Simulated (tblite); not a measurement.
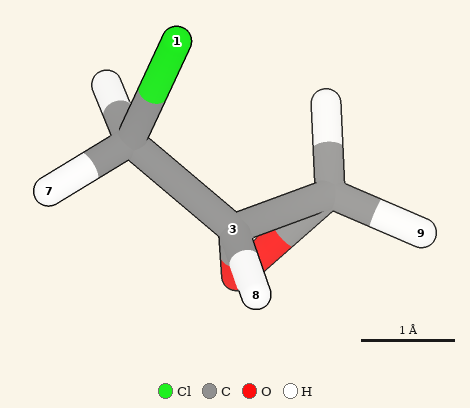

The structure (stick view, seen at a tilt; atoms are numbered from 1 in the order of the input). Bond lengths as drawn: C–C 1.47 to 1.51 Å, C–Cl 1.78 Å, C–H 1.08 to 1.09 Å and C–O 1.39 to 1.40 Å.

Nudged elastic band of C$_{3}$H$_{5}$ClO

The run: nudged elastic band of C$_{3}$H$_{5}$ClO (epichlorohydrin). Method and program: GFN2-xTB climbing-image nudged elastic band, gas phase (tblite 0.8.0).

It belongs to a series of runs on one base structure; here: constitutional isomer.

## Input file
```
{"job": {"kind": "neb", "xc": "GFN2-xTB", "basis": "xTB", "atoms": [0, 1, 2, 3], "turn": 120}, "charge": 0, "multiplicity": 1}
Cl     2.128087     0.464749     1.022689
C      1.165867    -0.221403    -0.313345
C     -0.195721     0.422754    -0.336251
C     -1.281823    -0.098807     0.497178
O     -1.237180    -0.326684    -0.882005
H      1.081507    -1.295508    -0.148418
H      1.710197    -0.027865    -1.237431
H     -0.200147     1.480549    -0.588430
H     -2.061177     0.571545     0.840081
H     -1.100727    -0.964676     1.123403
```

The first line tells a small driver script what to run in tblite; the rest is the geometry in Å.

Hardware: 1 CPU thread, shared host.

Command:
```bash
OMP_NUM_THREADS=1 python <driver script> task.json out
```

## Output
```
image   E - E0 / eV
  0       0.0000
  1       0.0052
  2       0.0238
  3       0.0531
  4       0.0827
  5       0.1029
  6       0.1091
  7       0.1049
  8       0.1005
```

## Summary

```csv
quantity,value
outcome,converged
forward barrier,0.109 eV
wall time,2.6 s
peak memory,0.18 GiB
```

Hardware used: one thread of Intel Xeon Platinum 8259CL. The machine was shared with other jobs.
